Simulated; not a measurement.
## Geometry relaxation of C₃H₃F₂

The run: geometry relaxation of C₃H₃F₂, multiplicity 2. Method and program: r2SCAN/def2-SVP, UKS.

Figures and captions count atoms from 1; the log counts them from 0 in places.

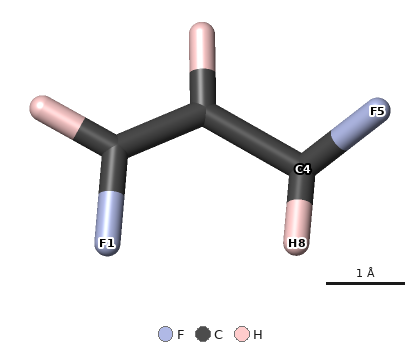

Figure 1. The input geometry (stick view, seen at a tilt; atoms are numbered from 1 in the order of the input).

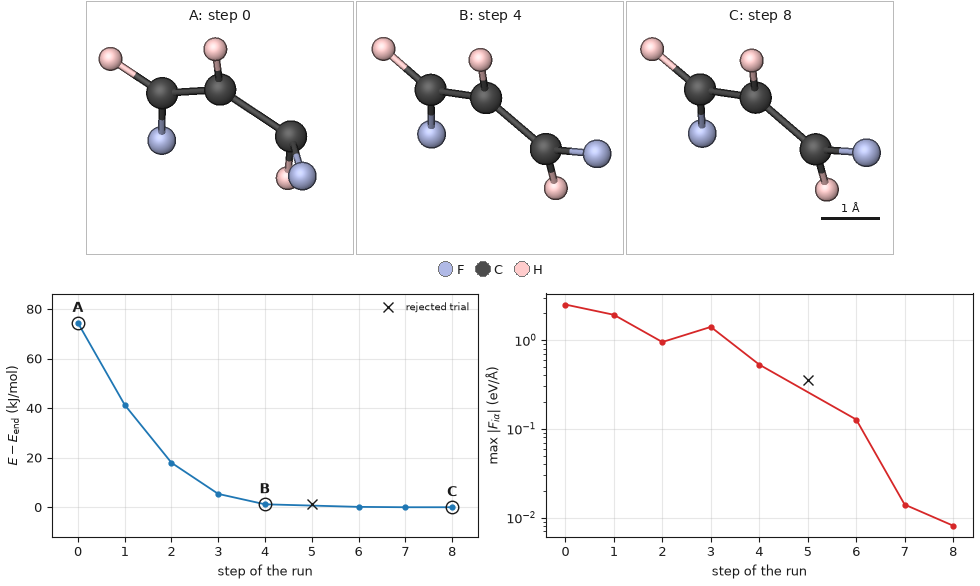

Figure 2. Frames of the relaxation (ball-and-stick view, seen at a tilt) above the curves, on which the letters mark them (the first geometry is step 0 here and step 1 in the log).

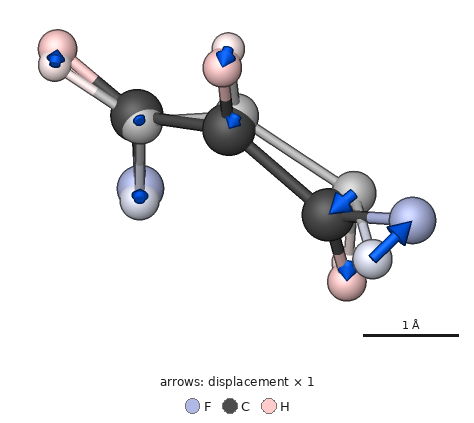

Figure 3. Start (faint) and end (solid) with the displacements as blue arrows, at true length (ball-and-stick view, seen at a tilt). The two geometries are laid on each other by the best rigid fit. After 8 geometry steps the energy has fallen by 74.4 kJ/mol. The largest force component goes from 2.5 to 0.0081 eV/Å. The line search rejected the trial step at point 5 (counted from 0) and went back. The largest move after the best rigid fit is that of F5, 0.59 Å. Largest moves by element: F 0.59 Å, C 0.36 Å, H 0.24 Å. Distances before and after: C3–C4 1.485 → 1.382 Å, C2–C3 1.320 → 1.382 Å, C4–F5 1.387 → 1.337 Å, C2–H6 1.084 → 1.091 Å. Among the angles that change: C3–C4–H8 111.5° → 126.1°, C3–C4–F5 109.9° → 119.8°, F5–C4–H8 108.2° → 114.1°. (Atoms are counted from 1 in the order of the input.)

These pictures come from the run below.

## The input
```yaml
crystal:
  periodic: [false, false, false]
  atoms:
    - {symbol: F, position_ang: [-1.771300, 0.696200, -0.764200]}
    - {symbol: C, position_ang: [-0.756800, -0.083800, -1.148800]}
    - {symbol: C, position_ang: [0.269900, -0.355400, -0.364300]}
    - {symbol: C, position_ang: [0.439500, 0.155200, 1.019400]}
    - {symbol: F, position_ang: [1.656600, 0.811400, 1.133700]}
    - {symbol: H, position_ang: [-0.888900, -0.458700, -2.156900]}
    - {symbol: H, position_ang: [1.042400, -1.001300, -0.765600]}
    - {symbol: H, position_ang: [-0.352600, 0.856800, 1.286900]}
basis:
  gaussian: {orbitals: def2-SVP}
magnetization: {spin_polarized: true, initial_magnetization: 1}
hamiltonian: {xc: {name: r2SCAN}}
relax: {}
```

Launch command:
```bash
dft run molecule.yaml --threads 1 --pin off --max-ram 3480MiB --events-out events.jsonl --progress --plain --runs-dir runs
```

## The program's output
```
The last accepted step is kept in runs//last_step.txt (removed where the run ends without a failure and the disk answers)
Functional definition: r2SCAN
  name "r2SCAN"
  parameter k0 = 0.174
  parameter k1 = 0.065
  parameter a1 = 4.9479
  exchange = r2scan_x(k0 = k0, k1 = k1, a1 = a1)
  correlation = r2scan_c
944 factors; their error is unknown
mean field evaluation 1: about -8576.1566 eV, gradient 2.8e1 eV
mean field evaluation 2: about -8574.4301 eV, gradient 3.2e1 eV
mean field evaluation 4: about -8580.0193 eV, gradient 2.7e0 eV
mean field evaluation 8: about -8580.0612 eV, gradient 2.2e-1 eV
mean field evaluation 16: about -8580.0008 eV, gradient 2.6e-3 eV
mean field -8580.00078353 eV, -315.3092130614 hartree, gradient 5.3e-5 eV, S^2 0.767168; 0 other end points of the search recorded, 0 dependent functions left out
the calculation of the forces begins
reference -8580.00079089 eV, -315.3092133317 hartree; 20, 19 occupied and 65, 66 virtual orbitals, 944 factors
relax step   1: F+E_penalty+E_count = -8580.00078353 eV  Δ(F+E_penalty+E_count) = +0.000e0 eV  max|allowed force component| = 2.517e0 eV/Å  Δτ_max = 0.0000 Å  (35 SCF iters, accepted)
these checks for a lower state are left out or cut short: starts, cluster_reference, orbital_swaps, neighbouring_geometries, increment
944 factors; their error is unknown
mean field -8580.34339451 eV, -315.3218037825 hartree, gradient 2.2e-5 eV, S^2 0.783470; 0 other end points of the search recorded, 0 dependent functions left out
the calculation of the forces begins
reference -8580.34340188 eV, -315.3218040533 hartree; 20, 19 occupied and 65, 66 virtual orbitals, 944 factors
relax step   2: F+E_penalty+E_count = -8580.34339451 eV  Δ(F+E_penalty+E_count) = -3.426e-1 eV  max|allowed force component| = 1.929e0 eV/Å  Δτ_max = 0.1939 Å  (43 SCF iters, accepted)
these checks for a lower state are left out or cut short: starts, cluster_reference, orbital_swaps, neighbouring_geometries, increment
944 factors; their error is unknown
mean field evaluation 32: about -8580.6341 eV, gradient 5.6e-1 eV
mean field -8580.58544380 eV, -315.3306989299 hartree, gradient 1.6e-5 eV, S^2 0.791073; 0 other end points of the search recorded, 0 dependent functions left out
the calculation of the forces begins
reference -8580.58545113 eV, -315.3306991994 hartree; 20, 19 occupied and 65, 66 virtual orbitals, 944 factors
relax step   3: F+E_penalty+E_count = -8580.58544380 eV  Δ(F+E_penalty+E_count) = -2.420e-1 eV  max|allowed force component| = 9.512e-1 eV/Å  Δτ_max = 0.1999 Å  (41 SCF iters, accepted)
these checks for a lower state are left out or cut short: starts, cluster_reference, orbital_swaps, neighbouring_geometries, increment
944 factors; their error is unknown
mean field -8580.71567958 eV, -315.3354850066 hartree, gradient 1.7e-5 eV, S^2 0.792188; 0 other end points of the search recorded, 0 dependent functions left out
the calculation of the forces begins
reference -8580.71568683 eV, -315.3354852731 hartree; 20, 19 occupied and 65, 66 virtual orbitals, 944 factors
relax step   4: F+E_penalty+E_count = -8580.71567958 eV  Δ(F+E_penalty+E_count) = -1.302e-1 eV  max|allowed force component| = 1.409e0 eV/Å  Δτ_max = 0.1949 Å  (41 SCF iters, accepted)
these checks for a lower state are left out or cut short: starts, cluster_reference, orbital_swaps, neighbouring_geometries, increment
944 factors; their error is unknown
mean field -8580.75912325 eV, -315.3370815321 hartree, gradient 2.1e-5 eV, S^2 0.789594; 0 other end points of the search recorded, 0 dependent functions left out
the calculation of the forces begins
reference -8580.75913050 eV, -315.3370817985 hartree; 20, 19 occupied and 65, 66 virtual orbitals, 944 factors
relax step   5: F+E_penalty+E_count = -8580.75912325 eV  Δ(F+E_penalty+E_count) = -4.344e-2 eV  max|allowed force component| = 5.294e-1 eV/Å  Δτ_max = 0.1180 Å  (36 SCF iters, accepted)
these checks for a lower state are left out or cut short: starts, cluster_reference, orbital_swaps, neighbouring_geometries, increment
944 factors; their error is unknown
mean field -8580.75776045 eV, -315.3370314501 hartree, gradient 2.6e-5 eV, S^2 0.791616; 0 other end points of the search recorded, 0 dependent functions left out
the calculation of the forces begins
reference -8580.75776770 eV, -315.3370317166 hartree; 20, 19 occupied and 65, 66 virtual orbitals, 944 factors
relax step   6: F+E_penalty+E_count = -8580.75776045 eV  Δ(F+E_penalty+E_count) = +1.363e-3 eV  max|allowed force component| = 3.538e-1 eV/Å  Δτ_max = 0.0743 Å  (36 SCF iters, rejected (line search))
these checks for a lower state are left out or cut short: starts, cluster_reference, orbital_swaps, neighbouring_geometries, increment
944 factors; their error is unknown
mean field evaluation 64: about -8580.7699 eV, gradient 1.2e-4 eV
mean field -8580.76989418 eV, -315.3374773565 hartree, gradient 1.5e-5 eV, S^2 0.790650; 0 other end points of the search recorded, 0 dependent functions left out
the calculation of the forces begins
reference -8580.76990145 eV, -315.3374776237 hartree; 20, 19 occupied and 65, 66 virtual orbitals, 944 factors
relax step   7: F+E_penalty+E_count = -8580.76989418 eV  Δ(F+E_penalty+E_count) = -1.077e-2 eV  max|allowed force component| = 1.274e-1 eV/Å  Δτ_max = 0.0371 Å  (37 SCF iters, accepted)
these checks for a lower state are left out or cut short: starts, cluster_reference, orbital_swaps, neighbouring_geometries, increment
944 factors; their error is unknown
mean field -8580.77141373 eV, -315.3375331988 hartree, gradient 2.6e-5 eV, S^2 0.790719; 0 other end points of the search recorded, 0 dependent functions left out
the calculation of the forces begins
reference -8580.77142099 eV, -315.3375334656 hartree; 20, 19 occupied and 65, 66 virtual orbitals, 944 factors
relax step   8: F+E_penalty+E_count = -8580.77141373 eV  Δ(F+E_penalty+E_count) = -1.520e-3 eV  max|allowed force component| = 1.400e-2 eV/Å  Δτ_max = 0.0175 Å  (37 SCF iters, accepted)
these checks for a lower state are left out or cut short: starts, cluster_reference, orbital_swaps, neighbouring_geometries, increment
944 factors; their error is unknown
mean field -8580.77143584 eV, -315.3375340112 hartree, gradient 1.2e-5 eV, S^2 0.790698; 0 other end points of the search recorded, 0 dependent functions left out
the calculation of the forces begins
reference -8580.77144310 eV, -315.3375342780 hartree; 20, 19 occupied and 65, 66 virtual orbitals, 944 factors
relax step   9: F+E_penalty+E_count = -8580.77143584 eV  Δ(F+E_penalty+E_count) = -2.211e-5 eV  max|allowed force component| = 8.098e-3 eV/Å  Δτ_max = 0.0031 Å  (29 SCF iters, accepted)
944 factors; their error is unknown
mean field evaluation 96: about -8580.7714 eV, gradient 1.6e-3 eV
mean field -8580.77143584 eV, -315.3375340112 hartree, gradient 1.3e-5 eV, S^2 0.790698; 1 other end points of the search recorded, 0 dependent functions left out
the calculation of the forces begins
reference -8580.77144310 eV, -315.3375342780 hartree; 20, 19 occupied and 65, 66 virtual orbitals, 944 factors
Total energy: -8580.77144310 eV, -315.3375342780 hartree
Atom 0 at    -1.890602     0.550585    -0.749936 Å, force     0.004976    -0.002923     0.000029 eV/Å
Atom 1 at    -0.827977    -0.140297    -1.186198 Å, force     0.002236     0.002011     0.002569 eV/Å
Atom 2 at     0.323031    -0.191460    -0.423766 Å, force    -0.001919    -0.003420    -0.007483 eV/Å
Atom 3 at     0.479951     0.432955     0.799340 Å, force     0.004814     0.002469     0.008091 eV/Å
Atom 4 at     1.637086     0.321459     1.458982 Å, force     0.004619    -0.000583     0.002763 eV/Å
Atom 5 at    -0.978453    -0.622880    -2.153558 Å, force    -0.002160    -0.003391    -0.006897 eV/Å
Atom 6 at     1.166561    -0.766849    -0.818587 Å, force    -0.008098     0.003174     0.000086 eV/Å
Atom 7 at    -0.270797     1.036887     1.313924 Å, force    -0.004467     0.002664     0.000842 eV/Å
Dipole moment:    -0.022171    -0.108621    -0.208866 e Å
```

## Trajectory as extended XYZ (Å, eV, eV/Å), 9 frames, from step=1 to step=9
```
8
Properties=species:S:1:pos:R:3:forces:R:3 step=1 energy=-8580.00078
F    -1.7713    0.6962   -0.7642   -0.0410   0.0523   0.0597
C    -0.7568   -0.0838   -1.1488   -1.1748   0.2434  -0.3933
C     0.2699   -0.3554   -0.3643    1.1067  -0.4380   2.1282
C     0.4395    0.1552    1.0194    0.7420   1.5692  -2.5167
F     1.6566    0.8114    1.1337   -0.6393  -1.0211   0.5275
H    -0.8889   -0.4587   -2.1569   -0.0252  -0.1256  -0.3880
H     1.0424   -1.0013   -0.7656    0.3620  -0.1250  -0.2239
H    -0.3526    0.8568    1.2869   -0.3305  -0.1552   0.8064
8
Properties=species:S:1:pos:R:3:forces:R:3 step=2 energy=-8580.34339
F    -1.8171    0.6548   -0.7970    0.0147  -0.0263   0.1148
C    -0.7994   -0.1281   -1.1700   -0.7178   0.1057  -0.5451
C     0.2661   -0.3392   -0.3854    0.9208   0.6468   1.9292
C     0.4283    0.2630    0.9396    1.3054   0.7809  -1.1768
F     1.7339    0.6823    1.2560   -1.9137  -0.9750  -0.2573
H    -0.9154   -0.5033   -2.1886   -0.0485  -0.1706  -0.0159
H     1.0824   -0.9435   -0.7920    0.0628   0.0598   0.0346
H    -0.3399    0.9345    1.3775    0.3763  -0.4212  -0.0834
8
Properties=species:S:1:pos:R:3:forces:R:3 step=3 energy=-8580.58544
F    -1.8604    0.6274   -0.8447   -0.1325  -0.0183   0.2207
C    -0.8232   -0.1491   -1.1712   -0.3671   0.0545  -0.5812
C     0.2713   -0.2469   -0.3696   -0.3237   0.0405   0.3629
C     0.4281    0.3200    0.8933    0.8865   0.6981  -0.3449
F     1.7357    0.4824    1.2546   -0.9512  -0.1441   0.4688
H    -0.9197   -0.5810   -2.1726    0.0247  -0.0874   0.1090
H     1.1134   -0.8040   -0.7500    0.4489  -0.2762  -0.2495
H    -0.3064    0.9716    1.4004    0.4144  -0.2672   0.0142
8
Properties=species:S:1:pos:R:3:forces:R:3 step=4 energy=-8580.71568
F    -1.9124    0.5694   -0.8313    0.2075  -0.0674   0.0403
C    -0.8291   -0.1306   -1.2085   -0.2281  -0.0775  -0.0432
C     0.2923   -0.1893   -0.4060   -0.1998   0.2389   0.2322
C     0.4607    0.4259    0.8289    1.1634  -0.1247   0.2044
F     1.7161    0.3458    1.3922   -1.4087   0.1177  -0.3551
H    -0.9622   -0.6464   -2.1683    0.0934   0.0881   0.1740
H     1.1409   -0.7656   -0.7751    0.1201  -0.0519  -0.1171
H    -0.2676    1.0112    1.4082    0.2520  -0.1232  -0.1355
8
Properties=species:S:1:pos:R:3:forces:R:3 step=5 energy=-8580.75912
F    -1.8870    0.5656   -0.7587   -0.1616   0.1030   0.1167
C    -0.8302   -0.1350   -1.1754    0.2210  -0.0558  -0.0041
C     0.3275   -0.1853   -0.4161    0.1321  -0.3742  -0.5294
C     0.4942    0.4272    0.8000   -0.3451   0.1800   0.0691
F     1.6323    0.3365    1.4749    0.3448  -0.0727   0.1143
H    -0.9752   -0.6310   -2.1345   -0.0214  -0.0287  -0.0838
H     1.1555   -0.7698   -0.8431   -0.0754   0.0977   0.1418
H    -0.2782    1.0122    1.2932   -0.0946   0.1508   0.1754
8
Properties=species:S:1:pos:R:3:forces:R:3 step=6 energy=-8580.75776 accepted=F
F    -1.9114    0.5052   -0.7246    0.1352   0.0885  -0.0579
C    -0.8232   -0.1261   -1.1909   -0.0444  -0.1734   0.0635
C     0.3237   -0.2036   -0.4242   -0.1726   0.2987   0.3538
C     0.4855    0.4416    0.7957   -0.0305  -0.1616  -0.1744
F     1.6433    0.3386    1.4565   -0.0488  -0.0413  -0.0061
H    -0.9572   -0.5727   -2.1770   -0.0482  -0.0467  -0.0192
H     1.1458   -0.8137   -0.7984    0.1681   0.0384  -0.1287
H    -0.2676    1.0512    1.3031    0.0413  -0.0025  -0.0309
8
Properties=species:S:1:pos:R:3:forces:R:3 step=7 energy=-8580.76989
F    -1.8823    0.5515   -0.7444   -0.0315   0.0308   0.0362
C    -0.8245   -0.1423   -1.1874   -0.0824  -0.0158  -0.0925
C     0.3267   -0.1936   -0.4254    0.1274  -0.0914  -0.0699
C     0.4786    0.4322    0.7970   -0.0315   0.0370   0.0427
F     1.6326    0.3245    1.4616    0.0319  -0.0107   0.0031
H    -0.9960   -0.6192   -2.1569    0.1055   0.0015   0.0779
H     1.1784   -0.7680   -0.8139   -0.1185   0.0554   0.0164
H    -0.2747    1.0354    1.3095   -0.0010  -0.0069  -0.0138
8
Properties=species:S:1:pos:R:3:forces:R:3 step=8 energy=-8580.77141
F    -1.8889    0.5514   -0.7475    0.0005  -0.0055  -0.0070
C    -0.8277   -0.1404   -1.1860    0.0114   0.0054   0.0140
C     0.3238   -0.1921   -0.4242   -0.0051  -0.0031  -0.0095
C     0.4797    0.4328    0.7988    0.0054   0.0004   0.0053
F     1.6362    0.3222    1.4594    0.0040   0.0008   0.0047
H    -0.9792   -0.6224   -2.1532   -0.0068  -0.0045  -0.0120
H     1.1674   -0.7674   -0.8190   -0.0093   0.0038   0.0008
H    -0.2725    1.0363    1.3119   -0.0002   0.0027   0.0037
8
Properties=species:S:1:pos:R:3:forces:R:3 step=9 energy=-8580.77144
F    -1.8906    0.5506   -0.7499    0.0050  -0.0029   0.0000
C    -0.8280   -0.1403   -1.1862    0.0022   0.0020   0.0026
C     0.3230   -0.1915   -0.4238   -0.0019  -0.0034  -0.0075
C     0.4800    0.4330    0.7993    0.0048   0.0025   0.0081
F     1.6371    0.3215    1.4590    0.0046  -0.0006   0.0028
H    -0.9785   -0.6229   -2.1536   -0.0022  -0.0034  -0.0069
H     1.1666   -0.7668   -0.8186   -0.0081   0.0032   0.0001
H    -0.2708    1.0369    1.3139   -0.0045   0.0027   0.0008
```

## Results in brief

```csv
quantity,value
outcome,converged
total energy,−315.337534 hartree
basis functions,85
largest force,0.010 eV/Å
⟨S²⟩,0.791
SCF solution under orbital rotations,stable
dipole moment,1.14 D
hardware,"1 thread of Arm Neoverse V2, 24 GiB of memory available, shared host"
wall time,71 s
peak memory,0.17 GiB
```
